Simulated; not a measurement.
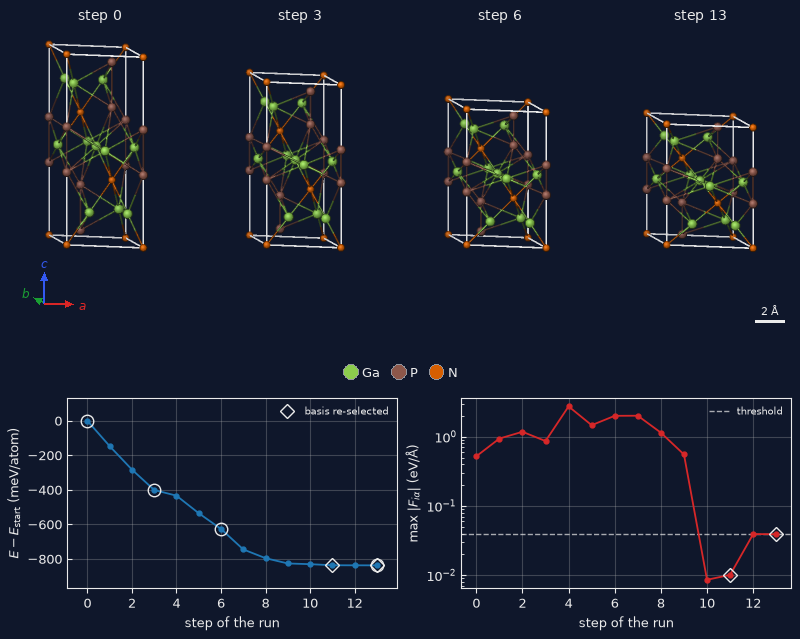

Frames of a relaxation of solid Ga$_{3}$P$_{2}$N (a generated structure, set up in R-3m) (coarse preliminary run), marked on the history of the run. The picture is a ball-and-stick view of the conventional cell (3 times the calculation's cell), seen slightly off an axis. Lengths and directions refer to the drawn axes.

The calculation used DFT PBE, scalar-relativistic, plane waves, PAW.

Input file:
```yaml
crystal:
  lattice:
    - [2.77682519, 1.60320077, 4.4370609]
    - [-2.77682519, 1.60320077, 4.4370609]
    - [0.0, -3.20640154, 4.4370609]
  atoms:
    - { symbol: Ga, position: [0.0, 0.5, 0.0] }
    - { symbol: Ga, position: [0.5, 0.0, 0.0] }
    - { symbol: Ga, position: [0.0, 0.0, 0.5] }
    - { symbol: P, position: [0.61887819, 0.61887819, 0.61887819] }
    - { symbol: P, position: [0.38112181, 0.38112181, 0.38112181] }
    - { symbol: "N", position: [0.0, 0.0, 0.0], spin: 1.0 }
basis:
  ecutwfc: 420
kpoints:
  mp_grid: { grid: [6, 6, 6] }
hamiltonian:
  xc: pbe
scf:
  occupations: { method: gaussian, width: 0.1 }
  lower_state_search: "off"
output:
  forces: true
  stress: true
  eigenvalues: true
  populations: true
magnetization:
  spin_polarized: true
relax:
  adjacent_minimum: "off"
  f_tol: 0.04
  max_steps: 70
  cell: { stress_tol: 0.4 }
```

Command:
```bash
dft run input.yaml --threads 1 --pin off --max-ram 2560MiB --backend cpu --events-out ev --progress --plain --runs-dir out
```

### Describe the path.

The largest moves relative to the cell, 0.11 Å, are those of P4 and P5. P5 goes along −c. Ga and N stay in place. The volume changes by −19.5 %, with a = b 5.554 → 6.262 Å (+12.8 %), c 13.311 → 8.429 Å (−36.7 %). Some distances before and after: P4–P5 3.165 → 2.216 Å, Ga1–P4 3.274 → 2.483 Å, Ga1–N6 2.737 → 2.289 Å, Ga1–P4 (another image) 3.196 → 3.321 Å. The space group stays R-3m (No. 166). The energy falls by 837 meV per atom in 11 accepted moves (13 points after the start). The largest force component goes from 0.52 to 0.039 eV/Å. The pressure goes from −10.12 to −0.16 GPa. At 2 points the geometry stayed and the basis and grid were re-selected for the new cell (energy shift of 6.2 meV per atom at most each time). The program noted that the starting moments weren't kept. Energy changes below include the shifts from bases selected anew. From step 0 to 3: P atoms move most (0.20 Å), volume −19.7 %, energy −400 meV per atom. From step 3 to 6: P atoms move most (0.08 Å), volume −4.4 %, energy −226 meV per atom. From step 6 to 13: P atoms move most (0.18 Å), volume +4.9 %, energy −211 meV per atom.

```csv
step,"E − E(0), meV/atom","largest force component, eV/Å","pressure, GPa","volume, Å³/atom",note
0,0.00,0.5220,-10.12,19.753,
1,-146.40,0.9411,-9.74,18.129,
2,-282.24,1.1804,-6.81,16.829,
3,-400.27,0.8665,-1.65,15.866,
4,-433.18,2.7414,5.84,15.406,
5,-534.66,1.4695,3.85,15.276,
6,-625.87,2.0059,3.44,15.161,
7,-744.30,2.0122,4.21,14.878,
8,-795.01,1.1450,8.16,14.527,
9,-825.62,0.5550,1.11,15.563,
10,-829.72,0.0086,0.14,15.696,
11,-835.91,0.0101,0.67,15.696,"same geometry, new basis"
12,-836.35,0.0393,-0.17,15.904,
13,-836.54,0.0392,-0.16,15.904,"same geometry, new basis"
```

The PBE cell relaxation behind this (6 atoms in its input) took 11 min of wall time on one thread of Intel Xeon at 2.5 GHz (Skylake/Cascade Lake), with a peak memory of 0.57 GiB. The host was shared with other jobs. The program was a development build.
